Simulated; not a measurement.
Molecular dynamics, with input and output: SiH5ClO (part 1 of 3)

SiH5ClO, computed with RKS PBE0-D4/def2-SVP.

It belongs to a series of runs on one base structure; here: dynamics from the highest image of the converged band. Figures and captions count atoms from 1; the log counts them from 0 in places.

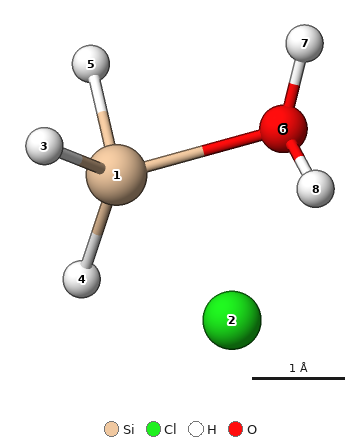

Figure 1. The structure as given in the input (ball-and-stick view, seen at a tilt; atoms are numbered from 1 in the order of the input).

The input
```yaml
crystal:
  periodic: [false, false, false]
  atoms:
    - { symbol: Si, position_ang: [-0.211519, 0.091429, -0.11735] }
    - { symbol: Cl, position_ang: [-0.022217, 0.814864, 2.234507] }
    - { symbol: H, position_ang: [0.996156, -0.735145, 0.141991] }
    - { symbol: H, position_ang: [-0.082199, 1.509689, -0.523741] }
    - { symbol: H, position_ang: [-0.783604, -0.573526, -1.353306] }
    - { symbol: O, position_ang: [-1.827337, -0.361851, 0.748416] }
    - { symbol: H, position_ang: [-2.180947, -1.256557, 0.632281] }
    - { symbol: H, position_ang: [-1.545334, -0.118605, 1.704902] }
basis:
  gaussian: { orbitals: def2-SVP }
hamiltonian:
  xc: pbe0
  dispersion: d4
md:
  timestep: 0.5
  n_steps: 200
  ensemble: nve
  temperature: 300.0
  initial_velocities: maxwell_boltzmann
  seed: 3087
```

Machine: 1 thread of Arm Neoverse V1, 24 GiB of memory available, shared host.

Launched with:
```bash
dft run input.yaml --threads 1 --pin off --max-ram 2048MiB --backend cpu --events-out ev --progress --plain --runs-dir out
```

What the program printed
```
Engine: dft, aarch64-unknown-linux-gnu
Functional definition: PBE0
  parameter a = 0.25
  parameter kappa = 0.804
  parameter beta = 0.06672455060314922
  exchange = (1 - a)*pbe_x(kappa = kappa, mu = beta*pi^2/3) + a*exact_x
  correlation = pbe_c(beta = beta)
759 factors; integrals over basis functions are off by at most 3.7e-4 eV
mean field evaluation 1: about -22508.9491 eV, gradient 3.5e1 eV
mean field evaluation 2: about -22507.5953 eV, gradient 4.5e1 eV
mean field evaluation 4: about -22511.1026 eV, gradient 1.2e0 eV
mean field evaluation 8: about -22511.1064 eV, gradient 7.4e-3 eV
mean field -22511.10636959 eV, -827.2679005065 hartree, gradient 1.1e-5 eV, S^2 0.000000; 0 other end points of the search recorded, 0 dependent functions left out
the calculation of the forces begins
reference -22511.10639217 eV, -827.2679013364 hartree; 22, 22 occupied and 53, 53 virtual orbitals, 759 factors
md step     0: t =     0.00 fs  T =   300.0 K  F+E_penalty+E_count = -22511.22400460 eV  E_kin = 0.232668 eV  conserved = -22510.99133660 eV  (22 SCF iters)
these checks for a lower state are left out or cut short: starts, cluster_reference, orbital_swaps, neighbouring_geometries, increment
759 factors; integrals over basis functions are off by at most 3.7e-4 eV
mean field evaluation 16: about -22511.1037 eV, gradient 1.6e-3 eV
mean field -22511.10280045 eV, -827.2677693429 hartree, gradient 8.4e-5 eV, S^2 0.000000; 0 other end points of the search recorded, 0 dependent functions left out
the calculation of the forces begins
reference -22511.10282299 eV, -827.2677701715 hartree; 22, 22 occupied and 53, 53 virtual orbitals, 759 factors
md step     1: t =     0.50 fs  T =   295.5 K  F+E_penalty+E_count = -22511.22046273 eV  E_kin = 0.229162 eV  conserved = -22510.99130108 eV  (23 SCF iters)
[... from here on the SCF iterations and repeated set-up lines of each step are left out, up to the last step ...]
md step     2: t =     1.00 fs  T =   282.5 K  F+E_penalty+E_count = -22511.21025705 eV  E_kin = 0.219060 eV  conserved = -22510.99119692 eV  (23 SCF iters)
md step     3: t =     1.50 fs  T =   263.0 K  F+E_penalty+E_count = -22511.19501703 eV  E_kin = 0.203969 eV  conserved = -22510.99104836 eV  (23 SCF iters)
md step     4: t =     2.00 fs  T =   240.0 K  F+E_penalty+E_count = -22511.17706395 eV  E_kin = 0.186172 eV  conserved = -22510.99089196 eV  (24 SCF iters)
md step     5: t =     2.50 fs  T =   216.7 K  F+E_penalty+E_count = -22511.15884386 eV  E_kin = 0.168080 eV  conserved = -22510.99076388 eV  (24 SCF iters)
md step     6: t =     3.00 fs  T =   195.6 K  F+E_penalty+E_count = -22511.14236631 eV  E_kin = 0.151678 eV  conserved = -22510.99068862 eV  (23 SCF iters)
md step     7: t =     3.50 fs  T =   178.1 K  F+E_penalty+E_count = -22511.12883004 eV  E_kin = 0.138160 eV  conserved = -22510.99067004 eV  (22 SCF iters)
md step     8: t =     4.00 fs  T =   164.8 K  F+E_penalty+E_count = -22511.11854526 eV  E_kin = 0.127849 eV  conserved = -22510.99069607 eV  (23 SCF iters)
md step     9: t =     4.50 fs  T =   155.2 K  F+E_penalty+E_count = -22511.11111660 eV  E_kin = 0.120371 eV  conserved = -22510.99074541 eV  (23 SCF iters)
md step    10: t =     5.00 fs  T =   148.2 K  F+E_penalty+E_count = -22511.10576697 eV  E_kin = 0.114970 eV  conserved = -22510.99079744 eV  (23 SCF iters)
md step    11: t =     5.50 fs  T =   142.9 K  F+E_penalty+E_count = -22511.10165258 eV  E_kin = 0.110812 eV  conserved = -22510.99084039 eV  (22 SCF iters)
md step    12: t =     6.00 fs  T =   138.2 K  F+E_penalty+E_count = -22511.09806302 eV  E_kin = 0.107194 eV  conserved = -22510.99086939 eV  (23 SCF iters)
md step    13: t =     6.50 fs  T =   133.6 K  F+E_penalty+E_count = -22511.09450079 eV  E_kin = 0.103616 eV  conserved = -22510.99088498 eV  (23 SCF iters)
md step    14: t =     7.00 fs  T =   128.7 K  F+E_penalty+E_count = -22511.09068473 eV  E_kin = 0.099797 eV  conserved = -22510.99088736 eV  (23 SCF iters)
md step    15: t =     7.50 fs  T =   123.4 K  F+E_penalty+E_count = -22511.08655205 eV  E_kin = 0.095677 eV  conserved = -22510.99087489 eV  (22 SCF iters)
md step    16: t =     8.00 fs  T =   117.9 K  F+E_penalty+E_count = -22511.08228799 eV  E_kin = 0.091444 eV  conserved = -22510.99084418 eV  (22 SCF iters)
md step    17: t =     8.50 fs  T =   112.9 K  F+E_penalty+E_count = -22511.07836544 eV  E_kin = 0.087569 eV  conserved = -22510.99079615 eV  (22 SCF iters)
md step    18: t =     9.00 fs  T =   109.3 K  F+E_penalty+E_count = -22511.07552977 eV  E_kin = 0.084792 eV  conserved = -22510.99073762 eV  (22 SCF iters)
md step    19: t =     9.50 fs  T =   108.3 K  F+E_penalty+E_count = -22511.07468816 eV  E_kin = 0.084006 eV  conserved = -22510.99068245 eV  (24 SCF iters)
md step    20: t =    10.00 fs  T =   111.0 K  F+E_penalty+E_count = -22511.07669629 eV  E_kin = 0.086049 eV  conserved = -22510.99064772 eV  (22 SCF iters)
md step    21: t =    10.50 fs  T =   117.9 K  F+E_penalty+E_count = -22511.08209269 eV  E_kin = 0.091444 eV  conserved = -22510.99064906 eV  (23 SCF iters)
md step    22: t =    11.00 fs  T =   129.2 K  F+E_penalty+E_count = -22511.09086033 eV  E_kin = 0.100165 eV  conserved = -22510.99069486 eV  (23 SCF iters)
md step    23: t =    11.50 fs  T =   143.8 K  F+E_penalty+E_count = -22511.10230528 eV  E_kin = 0.111524 eV  conserved = -22510.99078105 eV  (23 SCF iters)
md step    24: t =    12.00 fs  T =   160.2 K  F+E_penalty+E_count = -22511.11512629 eV  E_kin = 0.124237 eV  conserved = -22510.99088962 eV  (23 SCF iters)
md step    25: t =    12.50 fs  T =   176.3 K  F+E_penalty+E_count = -22511.12769894 eV  E_kin = 0.136707 eV  conserved = -22510.99099148 eV  (23 SCF iters)
md step    26: t =    13.00 fs  T =   190.1 K  F+E_penalty+E_count = -22511.13852363 eV  E_kin = 0.147468 eV  conserved = -22510.99105555 eV  (23 SCF iters)
md step    27: t =    13.50 fs  T =   200.7 K  F+E_penalty+E_count = -22511.14668852 eV  E_kin = 0.155625 eV  conserved = -22510.99106381 eV  (23 SCF iters)
md step    28: t =    14.00 fs  T =   207.7 K  F+E_penalty+E_count = -22511.15212457 eV  E_kin = 0.161100 eV  conserved = -22510.99102459 eV  (23 SCF iters)
md step    29: t =    14.50 fs  T =   212.1 K  F+E_penalty+E_count = -22511.15546101 eV  E_kin = 0.164488 eV  conserved = -22510.99097319 eV  (23 SCF iters)
md step    30: t =    15.00 fs  T =   214.7 K  F+E_penalty+E_count = -22511.15748299 eV  E_kin = 0.166528 eV  conserved = -22510.99095463 eV  (24 SCF iters)
md step    31: t =    15.50 fs  T =   215.9 K  F+E_penalty+E_count = -22511.15846873 eV  E_kin = 0.167476 eV  conserved = -22510.99099278 eV  (23 SCF iters)
md step    32: t =    16.00 fs  T =   215.0 K  F+E_penalty+E_count = -22511.15784547 eV  E_kin = 0.166774 eV  conserved = -22510.99107100 eV  (23 SCF iters)
md step    33: t =    16.50 fs  T =   210.6 K  F+E_penalty+E_count = -22511.15444012 eV  E_kin = 0.163298 eV  conserved = -22510.99114259 eV  (23 SCF iters)
md step    34: t =    17.00 fs  T =   201.2 K  F+E_penalty+E_count = -22511.14719456 eV  E_kin = 0.156037 eV  conserved = -22510.99115769 eV  (23 SCF iters)
md step    35: t =    17.50 fs  T =   186.7 K  F+E_penalty+E_count = -22511.13591980 eV  E_kin = 0.144828 eV  conserved = -22510.99109142 eV  (24 SCF iters)
md step    36: t =    18.00 fs  T =   168.5 K  F+E_penalty+E_count = -22511.12166786 eV  E_kin = 0.130711 eV  conserved = -22510.99095704 eV  (24 SCF iters)
md step    37: t =    18.50 fs  T =   149.3 K  F+E_penalty+E_count = -22511.10655338 eV  E_kin = 0.115761 eV  conserved = -22510.99079188 eV  (23 SCF iters)
md step    38: t =    19.00 fs  T =   132.2 K  F+E_penalty+E_count = -22511.09317044 eV  E_kin = 0.102527 eV  conserved = -22510.99064361 eV  (21 SCF iters)
md step    39: t =    19.50 fs  T =   120.3 K  F+E_penalty+E_count = -22511.08385467 eV  E_kin = 0.093302 eV  conserved = -22510.99055230 eV  (21 SCF iters)
md step    40: t =    20.00 fs  T =   115.4 K  F+E_penalty+E_count = -22511.08004876 eV  E_kin = 0.089508 eV  conserved = -22510.99054041 eV  (21 SCF iters)
md step    41: t =    20.50 fs  T =   117.7 K  F+E_penalty+E_count = -22511.08193173 eV  E_kin = 0.091320 eV  conserved = -22510.99061193 eV  (24 SCF iters)
md step    42: t =    21.00 fs  T =   125.9 K  F+E_penalty+E_count = -22511.08836689 eV  E_kin = 0.097617 eV  conserved = -22510.99074952 eV  (22 SCF iters)
md step    43: t =    21.50 fs  T =   137.0 K  F+E_penalty+E_count = -22511.09717524 eV  E_kin = 0.106256 eV  conserved = -22510.99091951 eV  (24 SCF iters)
md step    44: t =    22.00 fs  T =   147.8 K  F+E_penalty+E_count = -22511.10567742 eV  E_kin = 0.114601 eV  conserved = -22510.99107611 eV  (22 SCF iters)
md step    45: t =    22.50 fs  T =   155.0 K  F+E_penalty+E_count = -22511.11142197 eV  E_kin = 0.120249 eV  conserved = -22510.99117263 eV  (23 SCF iters)
md step    46: t =    23.00 fs  T =   157.0 K  F+E_penalty+E_count = -22511.11293888 eV  E_kin = 0.121768 eV  conserved = -22510.99117045 eV  (22 SCF iters)
md step    47: t =    23.50 fs  T =   153.7 K  F+E_penalty+E_count = -22511.11030466 eV  E_kin = 0.119241 eV  conserved = -22510.99106335 eV  (23 SCF iters)
md step    48: t =    24.00 fs  T =   147.4 K  F+E_penalty+E_count = -22511.10521553 eV  E_kin = 0.114327 eV  conserved = -22510.99088840 eV  (23 SCF iters)
md step    49: t =    24.50 fs  T =   141.4 K  F+E_penalty+E_count = -22511.10039190 eV  E_kin = 0.109673 eV  conserved = -22510.99071919 eV  (23 SCF iters)
md step    50: t =    25.00 fs  T =   139.0 K  F+E_penalty+E_count = -22511.09844326 eV  E_kin = 0.107812 eV  conserved = -22510.99063141 eV  (21 SCF iters)
md step    51: t =    25.50 fs  T =   141.9 K  F+E_penalty+E_count = -22511.10072847 eV  E_kin = 0.110072 eV  conserved = -22510.99065652 eV  (22 SCF iters)
md step    52: t =    26.00 fs  T =   149.7 K  F+E_penalty+E_count = -22511.10687789 eV  E_kin = 0.116114 eV  conserved = -22510.99076371 eV  (24 SCF iters)
md step    53: t =    26.50 fs  T =   160.3 K  F+E_penalty+E_count = -22511.11524516 eV  E_kin = 0.124360 eV  conserved = -22510.99088491 eV  (24 SCF iters)
md step    54: t =    27.00 fs  T =   171.4 K  F+E_penalty+E_count = -22511.12392983 eV  E_kin = 0.132970 eV  conserved = -22510.99096008 eV  (23 SCF iters)
md step    55: t =    27.50 fs  T =   181.5 K  F+E_penalty+E_count = -22511.13170133 eV  E_kin = 0.140734 eV  conserved = -22510.99096732 eV  (23 SCF iters)
md step    56: t =    28.00 fs  T =   190.1 K  F+E_penalty+E_count = -22511.13836579 eV  E_kin = 0.147444 eV  conserved = -22510.99092189 eV  (23 SCF iters)
md step    57: t =    28.50 fs  T =   198.2 K  F+E_penalty+E_count = -22511.14456094 eV  E_kin = 0.153703 eV  conserved = -22510.99085783 eV  (23 SCF iters)
md step    58: t =    29.00 fs  T =   206.9 K  F+E_penalty+E_count = -22511.15124579 eV  E_kin = 0.160438 eV  conserved = -22510.99080806 eV  (21 SCF iters)
md step    59: t =    29.50 fs  T =   217.1 K  F+E_penalty+E_count = -22511.15918051 eV  E_kin = 0.168386 eV  conserved = -22510.99079469 eV  (21 SCF iters)
md step    60: t =    30.00 fs  T =   229.2 K  F+E_penalty+E_count = -22511.16856589 eV  E_kin = 0.177739 eV  conserved = -22510.99082659 eV  (22 SCF iters)
md step    61: t =    30.50 fs  T =   242.4 K  F+E_penalty+E_count = -22511.17889092 eV  E_kin = 0.187990 eV  conserved = -22510.99090122 eV  (22 SCF iters)
md step    62: t =    31.00 fs  T =   255.3 K  F+E_penalty+E_count = -22511.18896979 eV  E_kin = 0.197963 eV  conserved = -22510.99100702 eV  (23 SCF iters)
md step    63: t =    31.50 fs  T =   265.6 K  F+E_penalty+E_count = -22511.19713938 eV  E_kin = 0.206017 eV  conserved = -22510.99112236 eV  (24 SCF iters)
md step    64: t =    32.00 fs  T =   271.3 K  F+E_penalty+E_count = -22511.20161444 eV  E_kin = 0.210398 eV  conserved = -22510.99121655 eV  (23 SCF iters)
md step    65: t =    32.50 fs  T =   270.4 K  F+E_penalty+E_count = -22511.20099203 eV  E_kin = 0.209740 eV  conserved = -22510.99125200 eV  (23 SCF iters)
md step    66: t =    33.00 fs  T =   262.6 K  F+E_penalty+E_count = -22511.19484445 eV  E_kin = 0.203650 eV  conserved = -22510.99119438 eV  (23 SCF iters)
md step    67: t =    33.50 fs  T =   249.1 K  F+E_penalty+E_count = -22511.18420691 eV  E_kin = 0.193168 eV  conserved = -22510.99103892 eV  (22 SCF iters)
md step    68: t =    34.00 fs  T =   233.1 K  F+E_penalty+E_count = -22511.17160503 eV  E_kin = 0.180776 eV  conserved = -22510.99082935 eV  (22 SCF iters)
md step    69: t =    34.50 fs  T =   218.8 K  F+E_penalty+E_count = -22511.16033954 eV  E_kin = 0.169686 eV  conserved = -22510.99065344 eV  (24 SCF iters)
md step    70: t =    35.00 fs  T =   209.6 K  F+E_penalty+E_count = -22511.15313999 eV  E_kin = 0.162543 eV  conserved = -22510.99059714 eV  (22 SCF iters)
md step    71: t =    35.50 fs  T =   206.6 K  F+E_penalty+E_count = -22511.15087968 eV  E_kin = 0.160194 eV  conserved = -22510.99068549 eV  (21 SCF iters)
md step    72: t =    36.00 fs  T =   208.0 K  F+E_penalty+E_count = -22511.15221125 eV  E_kin = 0.161350 eV  conserved = -22510.99086137 eV  (23 SCF iters)
md step    73: t =    36.50 fs  T =   210.7 K  F+E_penalty+E_count = -22511.15441463 eV  E_kin = 0.163385 eV  conserved = -22510.99102934 eV  (24 SCF iters)
md step    74: t =    37.00 fs  T =   211.1 K  F+E_penalty+E_count = -22511.15486525 eV  E_kin = 0.163754 eV  conserved = -22510.99111168 eV  (24 SCF iters)
md step    75: t =    37.50 fs  T =   207.8 K  F+E_penalty+E_count = -22511.15222843 eV  E_kin = 0.161142 eV  conserved = -22510.99108653 eV  (24 SCF iters)
md step    76: t =    38.00 fs  T =   201.0 K  F+E_penalty+E_count = -22511.14683315 eV  E_kin = 0.155853 eV  conserved = -22510.99098049 eV  (24 SCF iters)
md step    77: t =    38.50 fs  T =   192.7 K  F+E_penalty+E_count = -22511.14029374 eV  E_kin = 0.149451 eV  conserved = -22510.99084251 eV  (24 SCF iters)
md step    78: t =    39.00 fs  T =   185.7 K  F+E_penalty+E_count = -22511.13475751 eV  E_kin = 0.144037 eV  conserved = -22510.99072061 eV  (24 SCF iters)
md step    79: t =    39.50 fs  T =   182.4 K  F+E_penalty+E_count = -22511.13213788 eV  E_kin = 0.141487 eV  conserved = -22510.99065104 eV  (22 SCF iters)
md step    80: t =    40.00 fs  T =   184.2 K  F+E_penalty+E_count = -22511.13353119 eV  E_kin = 0.142879 eV  conserved = -22510.99065238 eV  (22 SCF iters)
md step    81: t =    40.50 fs  T =   191.1 K  F+E_penalty+E_count = -22511.13890695 eV  E_kin = 0.148181 eV  conserved = -22510.99072572 eV  (23 SCF iters)
md step    82: t =    41.00 fs  T =   201.5 K  F+E_penalty+E_count = -22511.14710988 eV  E_kin = 0.156260 eV  conserved = -22510.99084972 eV  (22 SCF iters)
md step    83: t =    41.50 fs  T =   213.1 K  F+E_penalty+E_count = -22511.15622781 eV  E_kin = 0.165250 eV  conserved = -22510.99097807 eV  (22 SCF iters)
md step    84: t =    42.00 fs  T =   223.4 K  F+E_penalty+E_count = -22511.16433434 eV  E_kin = 0.173285 eV  conserved = -22510.99104954 eV  (23 SCF iters)
md step    85: t =    42.50 fs  T =   231.4 K  F+E_penalty+E_count = -22511.17044325 eV  E_kin = 0.179430 eV  conserved = -22510.99101285 eV  (23 SCF iters)
md step    86: t =    43.00 fs  T =   237.7 K  F+E_penalty+E_count = -22511.17525074 eV  E_kin = 0.184382 eV  conserved = -22510.99086882 eV  (23 SCF iters)
md step    87: t =    43.50 fs  T =   245.5 K  F+E_penalty+E_count = -22511.18105632 eV  E_kin = 0.190361 eV  conserved = -22510.99069485 eV  (22 SCF iters)
md step    88: t =    44.00 fs  T =   257.8 K  F+E_penalty+E_count = -22511.19054467 eV  E_kin = 0.199932 eV  conserved = -22510.99061274 eV  (20 SCF iters)
md step    89: t =    44.50 fs  T =   276.2 K  F+E_penalty+E_count = -22511.20494866 eV  E_kin = 0.214246 eV  conserved = -22510.99070302 eV  (20 SCF iters)
md step    90: t =    45.00 fs  T =   299.0 K  F+E_penalty+E_count = -22511.22286132 eV  E_kin = 0.231925 eV  conserved = -22510.99093605 eV  (22 SCF iters)
md step    91: t =    45.50 fs  T =   321.7 K  F+E_penalty+E_count = -22511.24068307 eV  E_kin = 0.249491 eV  conserved = -22510.99119159 eV  (23 SCF iters)
md step    92: t =    46.00 fs  T =   339.2 K  F+E_penalty+E_count = -22511.25441982 eV  E_kin = 0.263072 eV  conserved = -22510.99134787 eV  (23 SCF iters)
md step    93: t =    46.50 fs  T =   348.4 K  F+E_penalty+E_count = -22511.26155001 eV  E_kin = 0.270196 eV  conserved = -22510.99135362 eV  (23 SCF iters)
md step    94: t =    47.00 fs  T =   349.0 K  F+E_penalty+E_count = -22511.26187183 eV  E_kin = 0.270639 eV  conserved = -22510.99123313 eV  (23 SCF iters)
md step    95: t =    47.50 fs  T =   343.1 K  F+E_penalty+E_count = -22511.25717074 eV  E_kin = 0.266116 eV  conserved = -22510.99105493 eV  (23 SCF iters)
md step    96: t =    48.00 fs  T =   334.4 K  F+E_penalty+E_count = -22511.25019644 eV  E_kin = 0.259309 eV  conserved = -22510.99088760 eV  (23 SCF iters)
md step    97: t =    48.50 fs  T =   325.9 K  F+E_penalty+E_count = -22511.24356537 eV  E_kin = 0.252783 eV  conserved = -22510.99078245 eV  (22 SCF iters)
md step    98: t =    49.00 fs  T =   320.0 K  F+E_penalty+E_count = -22511.23893445 eV  E_kin = 0.248171 eV  conserved = -22510.99076388 eV  (22 SCF iters)
md step    99: t =    49.50 fs  T =   316.9 K  F+E_penalty+E_count = -22511.23659162 eV  E_kin = 0.245760 eV  conserved = -22510.99083140 eV  (22 SCF iters)
md step   100: t =    50.00 fs  T =   315.3 K  F+E_penalty+E_count = -22511.23548309 eV  E_kin = 0.244528 eV  conserved = -22510.99095547 eV  (23 SCF iters)
md step   101: t =    50.50 fs  T =   312.8 K  F+E_penalty+E_count = -22511.23370254 eV  E_kin = 0.242624 eV  conserved = -22510.99107901 eV  (22 SCF iters)
md step   102: t =    51.00 fs  T =   307.2 K  F+E_penalty+E_count = -22511.22940802 eV  E_kin = 0.238279 eV  conserved = -22510.99112869 eV  (23 SCF iters)
md step   103: t =    51.50 fs  T =   297.7 K  F+E_penalty+E_count = -22511.22195838 eV  E_kin = 0.230912 eV  conserved = -22510.99104687 eV  (23 SCF iters)
md step   104: t =    52.00 fs  T =   286.1 K  F+E_penalty+E_count = -22511.21275123 eV  E_kin = 0.221912 eV  conserved = -22510.99083878 eV  (22 SCF iters)
md step   105: t =    52.50 fs  T =   276.5 K  F+E_penalty+E_count = -22511.20505860 eV  E_kin = 0.214457 eV  conserved = -22510.99060194 eV  (23 SCF iters)
md step   106: t =    53.00 fs  T =   273.4 K  F+E_penalty+E_count = -22511.20251093 eV  E_kin = 0.212030 eV  conserved = -22510.99048091 eV  (23 SCF iters)
md step   107: t =    53.50 fs  T =   279.0 K  F+E_penalty+E_count = -22511.20692409 eV  E_kin = 0.216361 eV  conserved = -22510.99056329 eV  (23 SCF iters)
md step   108: t =    54.00 fs  T =   291.7 K  F+E_penalty+E_count = -22511.21701276 eV  E_kin = 0.226208 eV  conserved = -22510.99080431 eV  (23 SCF iters)
md step   109: t =    54.50 fs  T =   306.9 K  F+E_penalty+E_count = -22511.22908125 eV  E_kin = 0.238023 eV  conserved = -22510.99105787 eV  (23 SCF iters)
md step   110: t =    55.00 fs  T =   319.8 K  F+E_penalty+E_count = -22511.23920511 eV  E_kin = 0.248015 eV  conserved = -22510.99118972 eV  (23 SCF iters)
md step   111: t =    55.50 fs  T =   327.7 K  F+E_penalty+E_count = -22511.24529158 eV  E_kin = 0.254138 eV  conserved = -22510.99115401 eV  (22 SCF iters)
```

Time and hardware: the PBE0-D4/def2-SVP dynamics run behind this (8 atoms in its input) needed 7.8 min (wall time) on one thread of Arm Neoverse V1. The machine was shared with other jobs. The program was a development build.
